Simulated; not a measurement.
**HClO (triplet): inputs that go wrong at distance Cl1–H2 along a hydrogen transfer = 1.523 Å**

1 input is run for HClO (triplet) as typed; the log has to tell whether the result can be used and what must change.

Computed with an electronic-structure code, Gaussian basis. Level: the settings change from run to run.

**1. The geometry**

The geometry derives from fragments relaxed apart (PBE0/def2-TZVP) and kept rigid, so it is no stationary point. A hydrogen atom is moved between rigid fragments.

3 atoms, charge 0, spin multiplicity 3.

Atoms are counted from 1 here; the program's logs count them from 0.

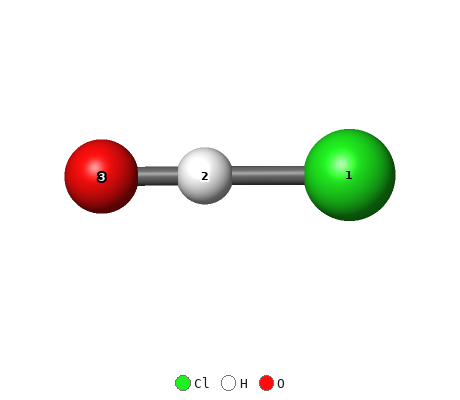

The structure; chlorine green, hydrogen white, oxygen red; atoms are numbered from 1 in the order of the file.

Coordinates:

```xyz
3
charge 0, multiplicity 3
Cl    0.0000    0.0000   -1.3777
H     0.0000    0.0000    0.1453
O     0.0000    0.0000    1.2323
```

**2. Attempt 1**

File in.yaml:

```yaml
crystal:
  periodic: [false, false, false]
  atoms:
    - {symbol: Cl, position_ang: [0.000000, 0.000000, -1.377667]}
    - {symbol: H, position_ang: [0.000000, 0.000000, 0.145333]}
    - {symbol: O, position_ang: [0.000000, 0.000000, 1.232333]}
basis:
  gaussian: {orbitals: "6-31G*"}
magnetization: {spin_polarized: false, initial_magnetization: 2}
correlation: {method: fic_mrcisd_q, electrons: outside_noble_gas, active_space: {window: {electrons: 4, orbitals: 4}, states: [{multiplicity: 3, weights: [1, 1]}], root: 5}}
scf: {lower_state_search: off}
```

Run with:

```console
dft run in.yaml --threads 1 --pin off --events-out ev --progress --plain --max-ram 2393MiB
```

What it wrote:

```text
Error: the active space averages no state 5, counted from zero
```

It took 0.03 s on 1 thread of Arm Neoverse V1, shared host.

**Diagnosis.** The run was refused. The root asked for lies beyond the states averaged. Fix: average more states or name a lower root.

**3. How the runs ended**

| attempt | level | ended | cause | time |
| --- | --- | --- | --- | --- |
| 1 | MRCISD+Q(4,4)/6-31G* | refused | the root asked for lies beyond the states averaged | 0.03 s |

1 refused.
